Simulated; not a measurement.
# States layer by layer in 1T-TaSe₂ monolayer

The density of states of 1T-TaSe₂ monolayer, projected onto the atoms of each layer (PBE-D3(BJ), 18 × 18 k-points in the plane). Symbols along the top name the layers, the dashed line is the Fermi level. The brightest or darkest 1 % of values share one colour.

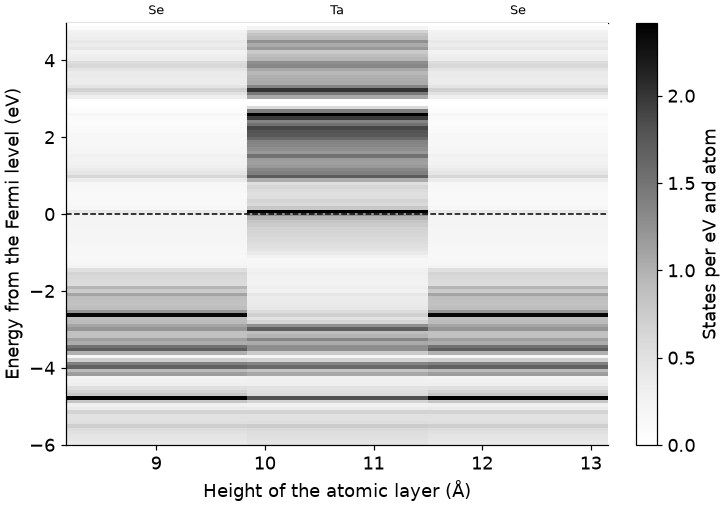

Within 1 eV of the Fermi level the Ta layer at 10.7 Å has the most states, 0.82 per eV and atom, and the Se layers at 9.0 and 12.3 Å the fewest, 0.22. Spin–orbit coupling is left out.

Values given without a source come from calculations.

Run time: 27 s on 2 threads of Arm Neoverse N1, shared host (SCF, bands and DOS, PBE-D3(BJ), TaSe2, 3 atoms, k-mesh 18×18×1, cutoff 420 eV).
